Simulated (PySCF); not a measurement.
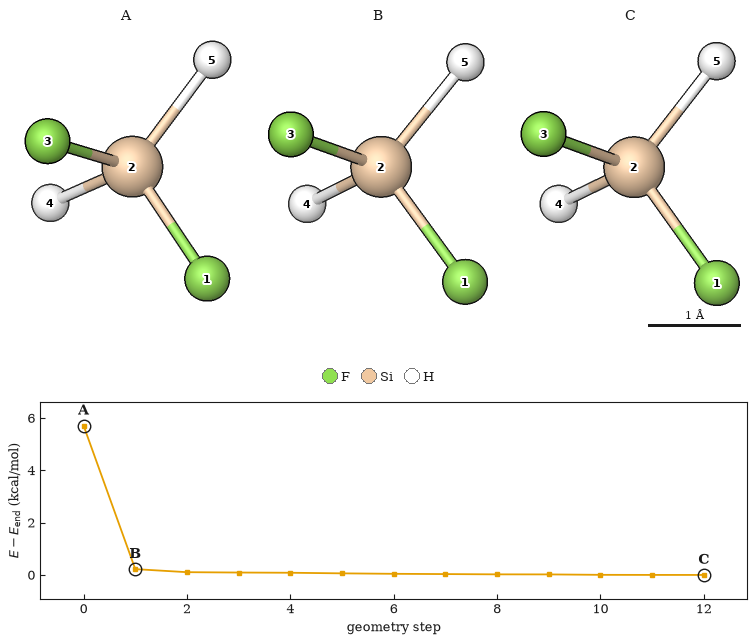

Frames of a relaxation of SiH2F2, marked on the history of the run. Style: ball-and-stick. Shown at a tilt.

The start comes from GFN2-xTB. Its atoms were then displaced at random by about 0.03 Å.

Theory: PBE0-D3(BJ)/def2-SVP geometry optimisation, gas phase (PySCF). 

What happens along the run?

Answer. F3 moves most after the best rigid fit: 0.13 Å. Largest moves by element: F 0.13 Å, Si 0.07 Å, H 0.05 Å. Among the contacts that change: Si2–F3 1.557 → 1.612 Å, F1–Si2 1.578 → 1.612 Å, Si2–H4 1.451 → 1.480 Å, Si2–H5 1.460 → 1.480 Å. Bond angles that change, for instance: F1–Si2–F3 98.7° → 107.8°, H4–Si2–H5 120.7° → 114.8°, F1–Si2–H4 112.5° → 108.5°. The energy falls by 5.71 kcal/mol in 12 geometry steps. From step 0 to 1: F3 moves most (0.14 Å), energy −5.49 kcal/mol. From step 1 to 12: H5 moves most (0.02 Å), energy −0.22 kcal/mol.

Timing: the PBE0-D3(BJ)/def2-SVP geometry optimisation behind this (5 atoms in its input) took 7.1 s of wall time on one thread of Arm Neoverse V2, with a peak memory of 0.26 GiB. The host was shared with other jobs, which can slow a run.
